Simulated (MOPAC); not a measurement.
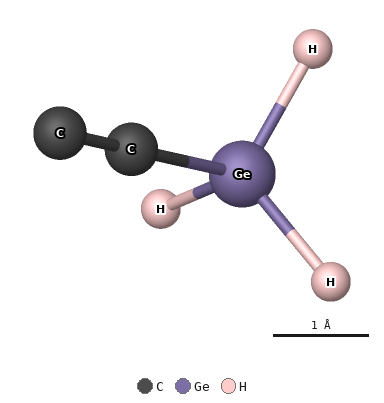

Figure 1. The input geometry (ball-and-stick view, seen at a tilt). Sticks mark near contacts.

Geometry relaxation of C₂H₃Ge (charge +1) (part 1 of 2)

- system: C₂H₃Ge, charge +1
- method: PM6-D3H4, closed shell, dispersion D3H4 (MOPAC 23.2.5)

The geometry was optimised with PM6-D3H4.

The program's output
```
MOPAC v23.2.5
PM6-D3H4 CALCULATION RESULTS

 *  PM6-D3H4   - CORRECT DISPERSION AND HYDROGEN BOND TERMS USING THE D3H4 METHOD
 *
 *
 *
 *                 CHARGE ON SYSTEM = +1
 *
 *
 *
 *  THREADS=1  - MULTI-THREADING NOT USED
 *  CYCLES=    - DO A MAXIMUM OF 300 STEPS
 *  GNORM      - EXIT WHEN GRADIENT NORM DROPS BELOW 0.050
 *  AUX        - OUTPUT AUXILIARY INFORMATION
 *  DISP       - PRINT DISPERSION AND HYDROGEN BOND ENERGIES
GNORM=0.05 CYCLES=300 DISP CHARGE=1 PM6-D3H4 AUX(PRECISION=6) T=10M THREADS=1

   ATOM   CHEMICAL          X               Y               Z
  NUMBER   SYMBOL      (ANGSTROMS)     (ANGSTROMS)     (ANGSTROMS)

     1       C          1.02714400  *  -1.96153700  *   1.09713300  *
     2       C          0.52994100  *  -1.01710400  *   0.56062800  *
     3      Ge         -0.23896400  *   0.44806600  *  -0.26757600  *
     4       H         -1.46913800  *  -0.06850300  *  -1.00535300  *
     5       H          0.81295500  *   1.00855100  *  -1.21836900  *
     6       H         -0.59948200  *   1.43088000  *   0.84097000  *

          CARTESIAN COORDINATES

    NO.       ATOM           X           Y           Z

     1         C          1.0271     -1.9615      1.0971
     2         C          0.5299     -1.0171      0.5606
     3        Ge         -0.2390      0.4481     -0.2676
     4         H         -1.4691     -0.0685     -1.0054
     5         H          0.8130      1.0086     -1.2184
     6         H         -0.5995      1.4309      0.8410

           Empirical Formula: C2 H3 Ge  =     6 atoms

      MOLECULAR POINT GROUP   :   C3v

      RHF CALCULATION, NO. OF DOUBLY OCCUPIED LEVELS = 7

          Geometry optimization using EF

          DIAGONAL MATRIX USED AS START HESSIAN
```

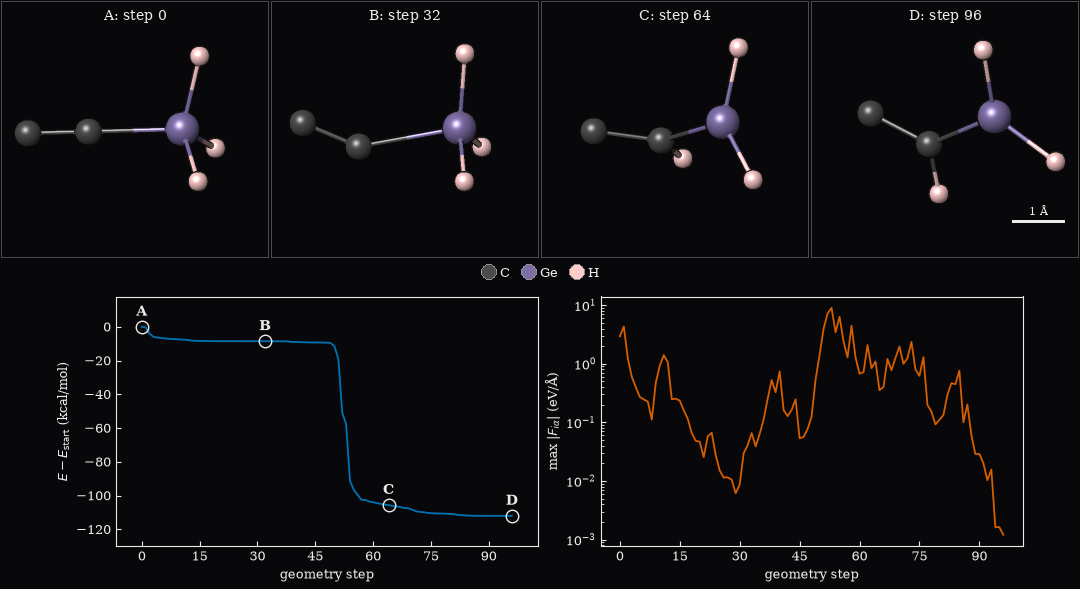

Figure 2. Frames of the relaxation (ball-and-stick view, seen at a tilt) above the curves, on which the letters mark them (steps are counted from 0).

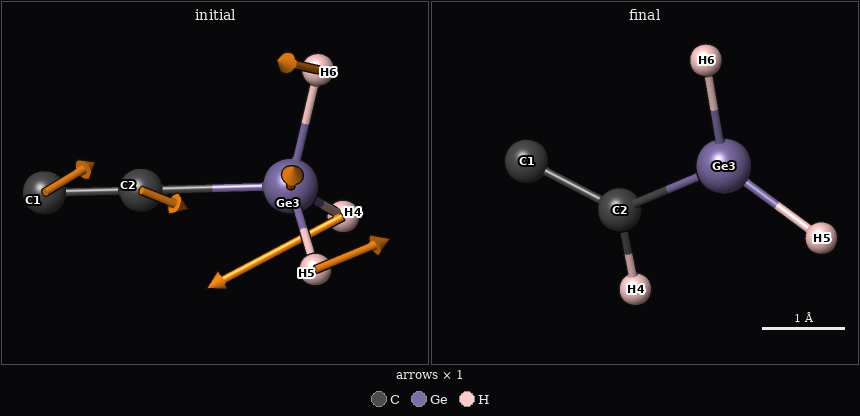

Figure 3. Before (left) and after (right) the relaxation, at one scale (ball-and-stick view, seen at a tilt). The orange arrows give the displacements, at true length. The energy falls by 112.0 kcal/mol in 96 geometry steps. The largest force component goes from 2.9 to 0.0012 eV/Å. H4 moves most after the best rigid fit: 1.91 Å. By element the largest moves are H 1.91 Å, C 0.93 Å, Ge 0.54 Å. Distances before and after: C2–H4 2.711 → 1.117 Å, Ge3–H4 1.525 → 2.493 Å, C1–C2 1.195 → 1.325 Å, C2–Ge3 1.850 → 1.796 Å. New bonds form: C2–H4 (2.71 → 1.12 Å). Bonds break: Ge3–H4 (1.52 → 2.49 Å). Among the angles that change: C1–C2–Ge3 179.9° → 129.3°, H5–Ge3–H6 112.3° → 125.1°, C2–Ge3–H5 106.5° → 117.5°. (Atoms are counted from 1 in the order of the input.)

```
 CYCLE:     1 TIME:   0.008 TIME LEFT: 10.00M  GRAD.:   115.549 HEAT:  400.5923
 CYCLE:     2 TIME:   0.004 TIME LEFT: 10.00M  GRAD.:   168.626 HEAT:  400.2111
 CYCLE:     3 TIME:   0.004 TIME LEFT: 10.00M  GRAD.:    40.546 HEAT:  396.5517
 CYCLE:     4 TIME:   0.000 TIME LEFT: 10.00M  GRAD.:    22.935 HEAT:  394.6594
 CYCLE:     5 TIME:   0.004 TIME LEFT: 10.00M  GRAD.:    18.440 HEAT:  394.2048
 CYCLE:     6 TIME:   0.000 TIME LEFT: 10.00M  GRAD.:    11.031 HEAT:  393.8947
 CYCLE:     7 TIME:   0.004 TIME LEFT: 10.00M  GRAD.:    10.402 HEAT:  393.6792
 CYCLE:     8 TIME:   0.000 TIME LEFT: 10.00M  GRAD.:     7.251 HEAT:  393.4168
 CYCLE:     9 TIME:   0.004 TIME LEFT: 10.00M  GRAD.:     4.833 HEAT:  393.3375
 CYCLE:    10 TIME:   0.000 TIME LEFT: 10.00M  GRAD.:    15.868 HEAT:  393.2325
 CYCLE:    11 TIME:   0.004 TIME LEFT: 10.00M  GRAD.:    34.074 HEAT:  393.0508
 CYCLE:    12 TIME:   0.004 TIME LEFT: 10.00M  GRAD.:    64.118 HEAT:  392.9363
 CYCLE:    13 TIME:   0.004 TIME LEFT: 10.00M  GRAD.:    46.886 HEAT:  392.7401
 CYCLE:    14 TIME:   0.000 TIME LEFT: 10.00M  GRAD.:    10.334 HEAT:  392.3652
 CYCLE:    15 TIME:   0.004 TIME LEFT: 10.00M  GRAD.:    10.979 HEAT:  392.2525
 CYCLE:    16 TIME:   0.004 TIME LEFT: 10.00M  GRAD.:    11.912 HEAT:  392.1668
 CYCLE:    17 TIME:   0.000 TIME LEFT: 10.00M  GRAD.:     6.439 HEAT:  392.1216
 CYCLE:    18 TIME:   0.004 TIME LEFT: 10.00M  GRAD.:     4.929 HEAT:  392.0904
 CYCLE:    19 TIME:   0.000 TIME LEFT: 10.00M  GRAD.:     3.174 HEAT:  392.0689
 CYCLE:    20 TIME:   0.004 TIME LEFT: 10.00M  GRAD.:     2.216 HEAT:  392.0591
 CYCLE:    21 TIME:   0.000 TIME LEFT: 10.00M  GRAD.:     2.136 HEAT:  392.0534
 CYCLE:    22 TIME:   0.004 TIME LEFT: 10.00M  GRAD.:     1.271 HEAT:  392.0517
 CYCLE:    23 TIME:   0.000 TIME LEFT: 10.00M  GRAD.:     2.159 HEAT:  392.0438
 CYCLE:    24 TIME:   0.004 TIME LEFT: 10.00M  GRAD.:     2.506 HEAT:  392.0394
 CYCLE:    25 TIME:   0.000 TIME LEFT: 10.00M  GRAD.:     1.210 HEAT:  392.0381
 CYCLE:    26 TIME:   0.004 TIME LEFT: 10.00M  GRAD.:     0.768 HEAT:  392.0356
 CYCLE:    27 TIME:   0.000 TIME LEFT: 10.00M  GRAD.:     0.556 HEAT:  392.0345
 CYCLE:    28 TIME:   0.004 TIME LEFT: 10.00M  GRAD.:     0.360 HEAT:  392.0330
 CYCLE:    29 TIME:   0.004 TIME LEFT: 10.00M  GRAD.:     0.357 HEAT:  392.0327
 CYCLE:    30 TIME:   0.000 TIME LEFT: 10.00M  GRAD.:     0.270 HEAT:  392.0326
 CYCLE:    31 TIME:   0.004 TIME LEFT: 10.00M  GRAD.:     0.281 HEAT:  392.0326
 CYCLE:    32 TIME:   0.000 TIME LEFT: 10.00M  GRAD.:     1.303 HEAT:  392.0325
 CYCLE:    33 TIME:   0.004 TIME LEFT: 10.00M  GRAD.:     1.920 HEAT:  392.0317
 CYCLE:    34 TIME:   0.000 TIME LEFT: 10.00M  GRAD.:     3.380 HEAT:  392.0193
 CYCLE:    35 TIME:   0.004 TIME LEFT: 10.00M  GRAD.:     1.639 HEAT:  391.9959
 CYCLE:    36 TIME:   0.000 TIME LEFT: 10.00M  GRAD.:     2.648 HEAT:  391.9880
 CYCLE:    37 TIME:   0.004 TIME LEFT: 10.00M  GRAD.:     4.634 HEAT:  391.9823
 CYCLE:    38 TIME:   0.004 TIME LEFT: 10.00M  GRAD.:    10.321 HEAT:  391.9487
 CYCLE:    39 TIME:   0.004 TIME LEFT: 10.00M  GRAD.:    25.367 HEAT:  391.9036
 CYCLE:    40 TIME:   0.000 TIME LEFT: 10.00M  GRAD.:    12.976 HEAT:  391.6206
 CYCLE:    41 TIME:   0.004 TIME LEFT: 10.00M  GRAD.:    36.393 HEAT:  391.5758
 CYCLE:    42 TIME:   0.004 TIME LEFT: 10.00M  GRAD.:     6.212 HEAT:  391.4653
 CYCLE:    43 TIME:   0.004 TIME LEFT: 10.00M  GRAD.:     5.761 HEAT:  391.4080
 CYCLE:    44 TIME:   0.000 TIME LEFT: 10.00M  GRAD.:     7.411 HEAT:  391.3460
 CYCLE:    45 TIME:   0.004 TIME LEFT: 10.00M  GRAD.:    10.736 HEAT:  391.3073
 CYCLE:    46 TIME:   0.004 TIME LEFT: 10.00M  GRAD.:     3.047 HEAT:  391.2725
 CYCLE:    47 TIME:   0.000 TIME LEFT: 10.00M  GRAD.:     3.179 HEAT:  391.2528
 CYCLE:    48 TIME:   0.004 TIME LEFT: 10.00M  GRAD.:     3.249 HEAT:  391.2250
 CYCLE:    49 TIME:   0.000 TIME LEFT: 10.00M  GRAD.:     5.249 HEAT:  391.1968
 CYCLE:    50 TIME:   0.004 TIME LEFT: 10.00M  GRAD.:    25.896 HEAT:  390.9247
 CYCLE:    51 TIME:   0.004 TIME LEFT: 10.00M  GRAD.:    58.567 HEAT:  388.9673
 CYCLE:    52 TIME:   0.000 TIME LEFT: 10.00M  GRAD.:   173.788 HEAT:  381.2460
 CYCLE:    53 TIME:   0.004 TIME LEFT: 10.00M  GRAD.:   314.765 HEAT:  349.5642
 CYCLE:    54 TIME:   0.004 TIME LEFT: 10.00M  GRAD.:   356.634 HEAT:  342.8654
 CYCLE:    55 TIME:   0.000 TIME LEFT: 10.00M  GRAD.:   151.768 HEAT:  309.4062
 CYCLE:    56 TIME:   0.004 TIME LEFT: 10.00M  GRAD.:   307.743 HEAT:  303.9132
 CYCLE:    57 TIME:   0.004 TIME LEFT: 10.00M  GRAD.:    81.169 HEAT:  300.9146
 CYCLE:    58 TIME:   0.004 TIME LEFT: 10.00M  GRAD.:    50.694 HEAT:  297.9908
 CYCLE:    59 TIME:   0.004 TIME LEFT: 10.00M  GRAD.:   217.537 HEAT:  297.9540
 CYCLE:    60 TIME:   0.000 TIME LEFT: 10.00M  GRAD.:    63.725 HEAT:  297.0278
 CYCLE:    61 TIME:   0.004 TIME LEFT: 10.00M  GRAD.:    31.565 HEAT:  296.6327
 CYCLE:    62 TIME:   0.000 TIME LEFT: 10.00M  GRAD.:    35.449 HEAT:  296.0799
 CYCLE:    63 TIME:   0.008 TIME LEFT: 10.00M  GRAD.:    99.752 HEAT:  295.6775
 CYCLE:    64 TIME:   0.000 TIME LEFT: 10.00M  GRAD.:    31.753 HEAT:  295.1588
 CYCLE:    65 TIME:   0.008 TIME LEFT: 10.00M  GRAD.:    38.955 HEAT:  294.9327
 CYCLE:    66 TIME:   0.000 TIME LEFT: 10.00M  GRAD.:    14.500 HEAT:  294.4645
 CYCLE:    67 TIME:   0.004 TIME LEFT: 10.00M  GRAD.:    19.898 HEAT:  294.0486
 CYCLE:    68 TIME:   0.004 TIME LEFT: 10.00M  GRAD.:    42.627 HEAT:  293.8487
 CYCLE:    69 TIME:   0.000 TIME LEFT: 10.00M  GRAD.:    33.829 HEAT:  293.1579
 CYCLE:    70 TIME:   0.004 TIME LEFT: 10.00M  GRAD.:    56.703 HEAT:  293.1131
 CYCLE:    71 TIME:   0.004 TIME LEFT: 10.00M  GRAD.:    65.761 HEAT:  292.3255
 CYCLE:    72 TIME:   0.004 TIME LEFT: 10.00M  GRAD.:    47.123 HEAT:  291.3335
 CYCLE:    73 TIME:   0.004 TIME LEFT: 10.00M  GRAD.:    55.597 HEAT:  290.8915
 CYCLE:    74 TIME:   0.004 TIME LEFT: 10.00M  GRAD.:    82.570 HEAT:  290.7218
 CYCLE:    75 TIME:   0.004 TIME LEFT: 10.00M  GRAD.:    36.393 HEAT:  290.3419
 CYCLE:    76 TIME:   0.004 TIME LEFT: 10.00M  GRAD.:    29.621 HEAT:  290.0753
 CYCLE:    77 TIME:   0.004 TIME LEFT: 10.00M  GRAD.:    51.225 HEAT:  290.0608
 CYCLE:    78 TIME:   0.004 TIME LEFT: 10.00M  GRAD.:     8.054 HEAT:  289.9502
 CYCLE:    79 TIME:   0.004 TIME LEFT: 10.00M  GRAD.:     5.706 HEAT:  289.9019
 CYCLE:    80 TIME:   0.000 TIME LEFT: 10.00M  GRAD.:     4.789 HEAT:  289.7768
 CYCLE:    81 TIME:   0.004 TIME LEFT: 10.00M  GRAD.:     4.552 HEAT:  289.6688
 CYCLE:    82 TIME:   0.004 TIME LEFT: 10.00M  GRAD.:     6.004 HEAT:  289.4677
 CYCLE:    83 TIME:   0.000 TIME LEFT: 10.00M  GRAD.:    13.025 HEAT:  289.1381
 CYCLE:    84 TIME:   0.004 TIME LEFT: 10.00M  GRAD.:    20.167 HEAT:  288.9909
 CYCLE:    85 TIME:   0.004 TIME LEFT: 10.00M  GRAD.:    17.724 HEAT:  288.7414
 CYCLE:    86 TIME:   0.000 TIME LEFT: 10.00M  GRAD.:    29.101 HEAT:  288.6887
 CYCLE:    87 TIME:   0.004 TIME LEFT: 10.00M  GRAD.:     4.388 HEAT:  288.5729
 CYCLE:    88 TIME:   0.004 TIME LEFT: 10.00M  GRAD.:     8.221 HEAT:  288.5682
 CYCLE:    89 TIME:   0.000 TIME LEFT: 10.00M  GRAD.:     2.202 HEAT:  288.5523
 CYCLE:    90 TIME:   0.004 TIME LEFT: 10.00M  GRAD.:     1.228 HEAT:  288.5487
 CYCLE:    91 TIME:   0.004 TIME LEFT: 10.00M  GRAD.:     1.214 HEAT:  288.5479
 CYCLE:    92 TIME:   0.004 TIME LEFT: 10.00M  GRAD.:     0.762 HEAT:  288.5474
 CYCLE:    93 TIME:   0.000 TIME LEFT: 10.00M  GRAD.:     0.467 HEAT:  288.5473
 CYCLE:    94 TIME:   0.004 TIME LEFT: 10.00M  GRAD.:     0.513 HEAT:  288.5472
 CYCLE:    95 TIME:   0.004 TIME LEFT: 10.00M  GRAD.:     0.081 HEAT:  288.5470
 CYCLE:    96 TIME:   0.000 TIME LEFT: 10.00M  GRAD.:     0.060 HEAT:  288.5470
 CYCLE:    97 TIME:   0.004 TIME LEFT: 10.00M  GRAD.:     0.039 HEAT:  288.5470

     GRADIENT =  0.03887 IS LESS THAN CUTOFF =  0.05000

 -------------------------------------------------------------------------------
 GNORM=0.05 CYCLES=300 DISP CHARGE=1 PM6-D3H4 AUX(PRECISION=6) T=10M THREADS=1

     GEOMETRY OPTIMISED USING EIGENVECTOR FOLLOWING (EF).
     SCF FIELD WAS ACHIEVED

                              PM6-D3H4 CALCULATION

          FINAL HEAT OF FORMATION =        288.54703 KCAL/MOL =    1207.28077 KJ/MOL

          TOTAL ENERGY            =      -8158.28139 KCAL/MOL = ELECTRONIC ENERGY + CORE-CORE REPULSION
          ENERGY OF ATOMS         =       8447.00427 KCAL/MOL
                              SUM =        288.72287 KCAL/MOL
          DISPERSION ENERGY       =         -0.23005 KCAL/MOL
          H - H CORRECTION ENERGY =          0.03382 KCAL/MOL
                              SUM =        288.52664 KCAL/MOL = FINAL HEAT OF FORMATION

     *    WARNING - An energy term is incorrect or missing!

     *    FINAL HEAT OF FORMATION     =    288.54703 KCAL/MOL
     *    SUM OF CONTRIBUTIONS TO HoF =    288.52664 KCAL/MOL
     *                     DIFFERENCE =      0.02039 KCAL/MOL

          TOTAL ENERGY            =       -353.77656 EV
          ELECTRONIC ENERGY       =       -904.49515 EV
          CORE-CORE REPULSION     =        550.71858 EV
          COSMO AREA              =        107.64 SQUARE ANGSTROMS
          COSMO VOLUME            =         95.67 CUBIC ANGSTROMS

          GRADIENT NORM           =          0.03887          =       0.01587 PER ATOM
          IONIZATION POTENTIAL    =         15.924852 EV
          HOMO LUMO ENERGIES (EV) =        -15.925 -6.760
          NO. OF FILLED LEVELS    =          7
          MOLECULAR WEIGHT        =         99.6357         POINT GROUP:  Cs

          MOLECULAR DIMENSIONS (Angstroms)

            Atom       Atom       Distance
            H     5    C     1     4.07161
            H     6    H     4     3.61675
            H     5    H     6     0.00041

          SCF CALCULATIONS        =        122

          WALL-CLOCK TIME         =      0.277 SECONDS
          COMPUTATION TIME        =      0.179 SECONDS

   ATOM   CHEMICAL          X               Y               Z
  NUMBER   SYMBOL      (ANGSTROMS)     (ANGSTROMS)     (ANGSTROMS)

     1       C          0.54106878  *  -1.76527786  *   1.25460908  *
     2       C          0.28405760  *  -1.13308588  *   0.11866115  *
     3      Ge         -0.07395049  *   0.60489291  *  -0.15904533  *
     4       H          0.29253807  *  -1.77855392  *  -0.79321421  *
     5       H         -0.32799380  *   1.04167568  *  -1.56385084  *
     6       H         -0.09381997  *   1.49976787  *   1.03535015  *

                             CARTESIAN COORDINATES

   1    C        0.541068776    -1.765277860     1.254609077
   2    C        0.284057598    -1.133085880     0.118661154
   3   Ge       -0.073950494     0.604892908    -0.159045330
   4    H        0.292538073    -1.778553918    -0.793214209
   5    H       -0.327993800     1.041675681    -1.563850844
   6    H       -0.093819966     1.499767873     1.035350150

           Empirical Formula: C2 H3 Ge  =     6 atoms

      MOLECULAR POINT GROUP   :   Cs

                  EIGENVALUES
 -30.56146 -24.80141 -21.84849 -18.43473 -17.25816 -16.04611 -15.92485  -6.76012
  -4.61819  -3.36520  -2.81308  -2.57050  -2.09720   0.48890   1.49238

              NET ATOMIC CHARGES AND DIPOLE CONTRIBUTIONS

  ATOM NO.   TYPE          CHARGE      No. of ELECS.   s-Pop       p-Pop
    1          C           0.657218        3.3428     1.74047     1.60231
    2          C          -1.053658        5.0537     1.16711     3.88655
    3         Ge           1.047598        2.9524     1.19182     1.76058
    4          H           0.301180        0.6988     0.69882
    5          H           0.031755        0.9682     0.96824
    6          H           0.015906        0.9841     0.98409
 DIPOLE           X         Y         Z       TOTAL
 POINT-CHG.     0.052     0.431     1.078     1.162
 HYBRID        -0.222     0.168    -1.555     1.580
 SUM           -0.170     0.598    -0.477     0.784

          ATOMIC ORBITAL ELECTRON POPULATIONS

     Atom    s        px        py        pz
    1  C   1.74047   0.42986   0.36076   0.81169
    2  C   1.16711   1.41680   1.22222   1.24754
    3 Ge   1.19182   0.19195   0.68711   0.88153
    4  H   0.69882
    5  H   0.96824
    6  H   0.98409

 *                    *
 * JOB ENDED NORMALLY *
 *                    *

 TOTAL JOB TIME:             0.28 SECONDS

 == MOPAC DONE ==
```

Trajectory as extended XYZ (Å, eV, eV/Å), 34 of the 97 frames kept, from step=0 to step=96
```
6
Properties=species:S:1:pos:R:3:forces:R:3 step=0 energy=17.37133
C     1.0271   -1.9615    1.0971   -0.7343   1.3990  -0.7909
C     0.5299   -1.0171    0.5606    1.5429  -2.9377   1.6595
Ge   -0.2390    0.4481   -0.2676   -1.1690   2.2266  -1.2563
H    -1.4691   -0.0685   -1.0054    0.0126  -0.3176   0.0740
H     0.8130    1.0086   -1.2184    0.2463  -0.2072   0.0520
H    -0.5995    1.4309    0.8410    0.1014  -0.1631   0.2616
6
Properties=species:S:1:pos:R:3:forces:R:3 step=3 energy=17.11405
C     1.0556   -2.0177    1.1369   -0.0630   0.1412  -0.0857
C     0.5693   -1.0961    0.5980    0.0138  -0.0480   0.0349
Ge   -0.2699    0.5135   -0.3084   -0.4411   0.5968   0.1913
H    -1.4672   -0.1098   -0.9885   -0.0397  -0.2748   0.0296
H     0.8317    0.9870   -1.2136    0.3587  -0.0851  -0.0739
H    -0.5913    1.4051    0.8993    0.1713  -0.3300  -0.0962
6
Properties=species:S:1:pos:R:3:forces:R:3 step=6 energy=17.07154
C     1.0581   -2.0281    1.1576   -0.0384   0.1022  -0.0335
C     0.5828   -1.1219    0.5902   -0.0981   0.1684  -0.1409
Ge   -0.2849    0.5473   -0.3234   -0.1287  -0.0464   0.2463
H    -1.4564   -0.1759   -0.9557    0.0326  -0.0888   0.0068
H     0.8727    0.9484   -1.2025    0.1366  -0.0362  -0.0073
H    -0.5716    1.3475    0.9386    0.0960  -0.0992  -0.0715
6
Properties=species:S:1:pos:R:3:forces:R:3 step=9 energy=17.05217
C     1.0336   -1.9747    1.1722   -0.1466   0.3106  -0.1412
C     0.5754   -1.1163    0.5127    0.2316  -0.4788   0.1229
Ge   -0.2823    0.5386   -0.3069   -0.0263  -0.0351  -0.0637
H    -1.4365   -0.2296   -0.9304    0.0237   0.0464  -0.0062
H     0.9135    0.9031   -1.1698   -0.0431   0.0132   0.0249
H    -0.5439    1.3166    0.9572   -0.0393   0.1437   0.0634
```
